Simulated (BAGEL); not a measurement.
**HF/3-21G (density fitting with qzvpp-jkfit) run of C2H4N2O (SMILES [H]/N=C/C(N)=O)**

What is the vertical singlet–triplet gap of C2H4N2O at HF/3-21G (density fitting with qzvpp-jkfit)? 

The calculation is run with BAGEL 1.2.2.

2 further runs of the same task are left out: 1 that didn't finish, 1 set aside as unsound or not needed.

## Step 1: The system as given

C2H4N2O has 9 atoms, charge 0, and is taken as a singlet. As SMILES, `[H]/N=C/C(N)=O`. Geometry: relaxed at PBE0-D4/def2-TZVP. This is one conformer, not always the lowest.

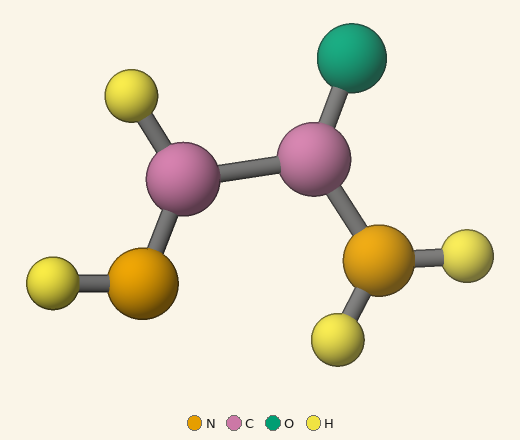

Viewed from a chosen angle; nitrogen amber, carbon pink, oxygen teal, hydrogen yellow.

## Step 2: A single-point energy at HF/3-21G (density fitting with qzvpp-jkfit)

calc.json

```json
{ "bagel": [

{
  "title": "molecule",
  "basis": "3-21g",
  "df_basis": "qzvpp-jkfit",
  "angstrom": true,
  "geometry": [
    { "atom": "N", "xyz": [      -0.292300,       1.542700,       0.134500 ] },
    { "atom": "C", "xyz": [       0.493900,       0.725400,      -0.417600 ] },
    { "atom": "C", "xyz": [       0.335600,      -0.757700,      -0.205300 ] },
    { "atom": "N", "xyz": [      -0.686900,      -1.091900,       0.599200 ] },
    { "atom": "O", "xyz": [       1.098500,      -1.534800,      -0.742400 ] },
    { "atom": "H", "xyz": [      -0.064800,       2.507900,      -0.098900 ] },
    { "atom": "H", "xyz": [       1.330400,       0.981600,      -1.074500 ] },
    { "atom": "H", "xyz": [      -0.868700,      -2.058900,       0.797400 ] },
    { "atom": "H", "xyz": [      -1.257100,      -0.360600,       0.990500 ] }
  ]
},

{ "title": "hf" },

{ "title": "print", "file": "orbitals.molden", "orbitals": true }

]}
```

On the command line:

```console
$ BAGEL_NUM_THREADS=1 BAGEL calc.json > calc.out
```

Log:

```text
* using 1 threads per process

  ===============================================================
  ===============================================================

  *** Geometry ***

  { "atom" : "N", "xyz" : [     -0.552367,      2.915280,      0.254168 ] },
  { "atom" : "C", "xyz" : [      0.933336,      1.370807,     -0.789150 ] },
  { "atom" : "C", "xyz" : [      0.634192,     -1.431845,     -0.387961 ] },
  { "atom" : "N", "xyz" : [     -1.298053,     -2.063392,      1.132324 ] },
  { "atom" : "O", "xyz" : [      2.075864,     -2.900352,     -1.402933 ] },
  { "atom" : "H", "xyz" : [     -0.122454,      4.739244,     -0.186894 ] },
  { "atom" : "H", "xyz" : [      2.514092,      1.854955,     -2.030511 ] },
  { "atom" : "H", "xyz" : [     -1.641605,     -3.890757,      1.506868 ] },
  { "atom" : "H", "xyz" : [     -2.375575,     -0.681435,      1.871774 ] },

  Number of auxiliary basis functions:      453

  Since a DF basis is specified, we compute 2- and 3-index integrals:
    o Being stored without compression. Storage requirement is 0.010 GB

  Number of basis functions:       53
  Number of electrons      :       38

    * METHOD: MOLECULE                             0.24

  *** RHF ***

  === Nuclear Repulsion ===
   164.6604355208

      * DIIS with orbital gradients will be used.

  === RHF iteration (3-21g) ===
      0       -260.14198706          0.03013600           0.07
      1       -260.26490884          0.02105468           0.05
      2       -260.34527942          0.00247489           0.04
      3       -260.34766146          0.00124411           0.04
      4       -260.34817026          0.00037717           0.04
      5       -260.34828611          0.00019817           0.04
      6       -260.34830562          0.00008527           0.04
      7       -260.34830986          0.00002143           0.04
      8       -260.34830997          0.00000936           0.04
      9       -260.34830999          0.00000392           0.04
     10       -260.34831000          0.00000156           0.04
     11       -260.34831000          0.00000070           0.04
     12       -260.34831000          0.00000033           0.04
     13       -260.34831000          0.00000013           0.04
     14       -260.34831000          0.00000004           0.04
     15       -260.34831000          0.00000002           0.04
     16       -260.34831000          0.00000001           0.04
    * SCF iteration converged.

    * Permanent dipole moment:
           (    0.516922,    -0.980140,    -0.335153) a.u.

    * METHOD: HF                                   0.80

    * METHOD: PRINT                                0.01

  ===============================================================
```

Wall time 1.4 s (1 thread of Intel Xeon Platinum 8259CL at 2.50GHz (Skylake/Cascade Lake), shared host); peak memory 0.08 GiB.

## Step 3: The triplet at the same level

Edit calc.json of step 2 so:

```diff
@@ -20,5 +20,12 @@
 
-{ "title": "hf" },
+{
+  "title": "uhf",
+  "nopen": 2
+},
 
-{ "title": "print", "file": "orbitals.molden", "orbitals": true }
+{
+  "title": "print",
+  "file": "orbitals.molden",
+  "orbitals": true
+}
```

On the command line:

```console
$ BAGEL_NUM_THREADS=1 BAGEL calc.json > calc.out
```

Log:

```text
* using 1 threads per process

  ===============================================================
  ===============================================================

  *** Geometry ***

  { "atom" : "N", "xyz" : [     -0.552367,      2.915280,      0.254168 ] },
  { "atom" : "C", "xyz" : [      0.933336,      1.370807,     -0.789150 ] },
  { "atom" : "C", "xyz" : [      0.634192,     -1.431845,     -0.387961 ] },
  { "atom" : "N", "xyz" : [     -1.298053,     -2.063392,      1.132324 ] },
  { "atom" : "O", "xyz" : [      2.075864,     -2.900352,     -1.402933 ] },
  { "atom" : "H", "xyz" : [     -0.122454,      4.739244,     -0.186894 ] },
  { "atom" : "H", "xyz" : [      2.514092,      1.854955,     -2.030511 ] },
  { "atom" : "H", "xyz" : [     -1.641605,     -3.890757,      1.506868 ] },
  { "atom" : "H", "xyz" : [     -2.375575,     -0.681435,      1.871774 ] },

  Number of auxiliary basis functions:      453

  Since a DF basis is specified, we compute 2- and 3-index integrals:
    o Being stored without compression. Storage requirement is 0.010 GB

  Number of basis functions:       53
  Number of electrons      :       38

    * METHOD: MOLECULE                             0.21

  *** Open-shell HF ***

  === Nuclear Repulsion ===
   164.6604355208

      * DIIS with orbital gradients will be used.

  === UHF iteration (3-21g) ===
      0       -259.97760800          0.05529613           0.08
      1       -260.10340272          0.03900602           0.07
      2       -260.14408604          0.02940510           0.07
      3       -260.19097329          0.00359035           0.07
      4       -260.19765667          0.00367684           0.07
      5       -260.20397806          0.00318952           0.07
      6       -260.21429471          0.00245394           0.07
      7       -260.22089898          0.00325654           0.07
      8       -260.22131220          0.00090976           0.07
      9       -260.22167791          0.00107635           0.07
[... 19 lines of this table left out ...]
     29       -260.22217388          0.00000005           0.08
     30       -260.22217388          0.00000003           0.10
     31       -260.22217388          0.00000001           0.10
     32       -260.22217388          0.00000001           0.10
    * SCF iteration converged.

    * S^2 (UHF) is 2.0366

    * Permanent dipole moment:
           (    0.988329,    -1.488856,    -0.665579) a.u.

    * METHOD: UHF                                  2.66

    * METHOD: PRINT                                0.01

  ===============================================================
```

Wall time 3.3 s (1 thread of Intel Xeon Platinum 8259CL at 2.50GHz (Skylake/Cascade Lake), shared host); peak memory 0.081 GiB.

## Step 4: Results

Level: HF/3-21G (density fitting with qzvpp-jkfit).

```
                                        quantity          value
                           singlet: total energy  -260.34831 Eh
                          singlet: dipole moment         2.94 D
                            singlet: HOMO energy      -10.79 eV
                            singlet: LUMO energy        2.95 eV
                          singlet: HOMO–LUMO gap       13.74 eV
                           triplet: total energy  -260.22217 Eh
                          triplet: dipole moment         4.85 D
                                   triplet: ⟨S²⟩          2.037
vertical energy of the triplet above the singlet       3.432 eV
```

At this shape the triplet lies 3.43 eV (331 kJ/mol) above the singlet.
